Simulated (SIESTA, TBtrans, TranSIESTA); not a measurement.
# Transport through 2 layers of Al in Cu(100), on the host's in-plane sites (partly relaxed at zero bias, lead layers held), part 4 of 4

Aim: how much does the transmission of 2 layers of Al in Cu(100), on the host's in-plane sites (partly relaxed at zero bias, lead layers held) hang on the level of theory, and what does each level cost? The current runs along the third cell vector; the first and last atoms are layers of the leads.

SIESTA 5.4.2, TranSIESTA 5.4.2 and TBtrans 5.4.2; PBE, numerical atomic orbitals (DZP), PseudoDojo norm-conserving files converted to PSML; periodic bulk run (the session's first sound run).

So far, conductance (G₀): step 5 (T(E) at 0 V) 0.724; step 7 (case periodic cell) 0.724; step 9 (case basis SZP, periodic cell) 0.740; step 11 (LDA PseudoDojo norm-conserving, case functional LDA, periodic …) 0.739.

In doubt: a PseudoDojo file used here is known to give poor structures and forces (step 13), which bears on pressures, cells, forces and phonons.

### 13. Transmission at zero bias

This step: PBE, numerical atomic orbitals (DZP), PseudoDojo norm-conserving files converted to PSML; Hamiltonian of the periodic cell between leads' self-energies (TBtrans 5.4.2).

TBT.fdf reads:

```
TS.Voltage 0 eV
TBT.HS DEV.TSHS
%block TBT.k
  40 0 0 0.0
  0 40 0 0.0
  0 0 1 0.0
%endblock TBT.k
%block TBT.Contour.line
  from -0.62 eV to 0.62 eV
  delta 0.04 eV
  method mid-rule
%endblock TBT.Contour.line
TBT.T.Bulk true
TBT.DOS.Gf true
TBT.T.Eig 0
TBT.Elecs.Eta 0.0001 eV
%include DEV.fdf
```

Run with:

```
> OMP_NUM_THREADS=1 mpirun -n 4 tbtrans TBT.fdf > dense.tbt0.out
```

The log of the run:

```text
[set-up: chosen lines alone; mixer, timer, moment and ruler lines and repeats of a warning are left out throughout]
                           *  WELCOME TO TBtrans  *
reinit: Reading from file TBT.fdf
reinit: System Label: DEV
tbt: Number of transport k-points = 802
tbt: Electronic temperature (reference)             =  300.0000 K
tbt: No applied bias
tbt:           >> Electrodes <<
tbt: >> Left
tbt:   Chemical shift                               =    0.000000 eV
tbt:   Electronic temperature                       =  300.000000 K
[...]
tbt:   Electronic temperature                       =  300.000000 K
tbt:   Electrode self-energy imaginary Eta          =  0.1000E-03 eV
ts:              >> TBtrans contour <<
 Left principal cell is perfect!
 Right principal cell is perfect!
Region (6): [A]-device
  [ 5 -- 10 ]
  [ 1 -- 4 ]
  [ 5 -- 8 ]
  [ 11 -- 14 ]
  [ 7 -- 10 ]
Region (3): [TRI] device region
tbt: [memory] sum of electrode and sparse: 5.600 MB
tbt: Estimated file size of DEV.TBT.nc: 24.405 MB
[...]
Currents (ensure entire Fermi function window):
Left -> Right, V [V] / I [A]:  0.00000     V /  0.00000     A
Left -> Right, V [V] / P [W]:  0.00000     V /  0.00000     W
```

Run time: 6 min. Hardware: 4 MPI ranks of Arm Neoverse V1, shared host; peak memory 0.24 GiB.

One spin. The transmission by energy, zero at the Fermi level:

```csv
energy (eV),transmission
-0.600,0.649
-0.520,0.660
-0.400,0.684
-0.320,0.704
-0.240,0.719
-0.120,0.735
-0.040,0.740
0.000,0.733
0.040,0.732
0.120,0.739
0.240,0.754
0.320,0.753
0.400,0.772
0.440,0.782
0.520,0.780
0.600,0.769
```

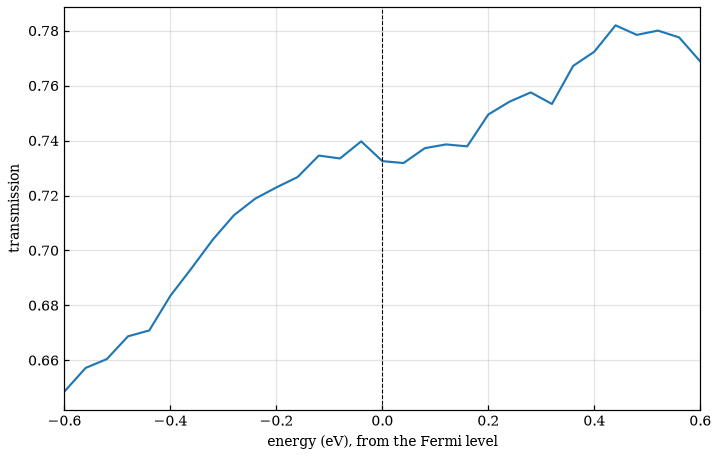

Transmission against energy.

The conductance is 0.735 G0, 1.5 % over that of the case PBE, DZP. Per area that is a resistance of 0.00116 Ω µm², or 0.223 fΩ m² once the contact resistance of the lead's 0.9082 channels (thermal mean) is taken off.

### 14. The ladder of levels

This step: transmission of one junction over levels of basis, functional and code, with cost (SIESTA post-processed).

The levels are set side by side. They share one geometry, unless a row names other leads, so they differ by the settings that each row names.

Times from shared hosts. Ladder, by row:

```csv
level,program,"T at E_F, sum over listed spins",conductance (G0),r.m.s. of T(E) from the first row,"core-minutes, all zero-bias steps"
"PBE, DZP",TBtrans,0.7159,0.7236,0,19.28
periodic cell,TBtrans,0.7141,0.7236,0.001522,13.19
"basis SZP, periodic cell",TBtrans,0.7363,0.7396,0.01684,5.78
"functional LDA, periodic cell",TBtrans,0.7294,0.7386,0.01551,12.34
"periodic cell, transverse k mesh 40×40",TBtrans,0.7325,0.7346,0.02753,31.01
```

1e-10 stands for smaller values and for energies where a level's lead has no channel. Table of transmission by energy, zero at the Fermi level:

```csv
energy (eV),"PBE, DZP",periodic cell,"basis SZP, periodic cell","functional LDA, periodic cell","periodic cell, transverse k mesh …"
-0.600,0.633,0.631,0.655,0.653,0.649
-0.520,0.643,0.644,0.640,0.660,0.660
-0.400,0.630,0.630,0.657,0.652,0.684
-0.320,0.671,0.673,0.693,0.692,0.704
-0.240,0.694,0.692,0.684,0.700,0.719
-0.200,0.679,0.679,0.706,0.691,0.723
-0.120,0.710,0.711,0.727,0.731,0.735
0.000,0.716,0.714,0.736,0.729,0.733
0.120,0.768,0.767,0.766,0.780,0.739
0.200,0.772,0.773,0.784,0.788,0.750
0.320,0.776,0.773,0.796,0.782,0.753
0.400,0.808,0.808,0.815,0.819,0.772
0.440,0.811,0.812,0.818,0.823,0.782
0.480,0.807,0.809,0.810,0.819,0.778
0.600,0.752,0.750,0.733,0.769,0.769
```

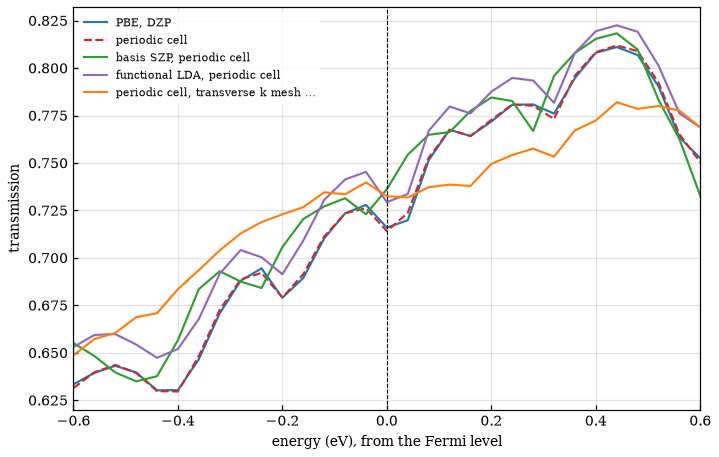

Transmission, plotted against energy.

### 15. Summary of results

```
conductance, PBE, DZP                               : 0.724 G₀
conductance, periodic cell                          : 0.724 G₀
conductance, basis SZP, periodic cell               : 0.740 G₀
conductance, functional LDA, periodic cell          : 0.739 G₀
conductance, periodic cell, transverse k mesh 40×40 : 0.735 G₀
```

In words: The conductance is 0.724 G0 by PBE, DZP and spans 0.724 (periodic cell) to 0.740 G0 (basis SZP, periodic cell) over the 5 levels of the ladder counted here; side tests aren't counted. So the choice moves it by 2.2 %; the share of each level's own lead channels that is reflected runs from 18 to 19 %. In the case PBE, DZP the junction passes 81 % of what the lead's channels allow. Among rungs that give a conductance the cost spans 5.8 to 31 core-minutes on shared hosts, where costs within about 30 % count as alike and the number of cycles enters too; among the ladder's rungs the cheapest within 10 % of the conductance by PBE, DZP is basis SZP, periodic cell, a match at the Fermi level that need not hold over the whole curve. The relaxation did not reach its force limit, so the geometry of all these runs is only partly relaxed. T(E) is not on one transverse mesh throughout (20×20 and 40×40), so differences between cases hold the meshes' errors too. TranSIESTA warns that the electrodes have fewer than the 20 k-points along the current that it recommends. The first level has open boundaries; rungs on a periodic cell are best compared with each other, since against an open run the change of boundary enters too. The film keeps the host's in-plane lattice and layer stacking, a strained phase that need not be stable. Of the session's 17 records, 4 are not shown: repeated electrode runs and relaxations, cycles of the same form as earlier ones, some side tests of settings, or summaries that rest on unsound runs.

[Logs are printed without paths, hosts, clocks, repeated set-up lines and the standing remarks that a program may print on its own settings, such as how far it seeks lower states.]

[Hosts, paths, dates, database ids (printed as entryN), source tags and the programs' standing remarks are cut or masked in the printed files.]

[The hand estimate by Mott's formula is printed only where it lies within 25 % of the full integral.]
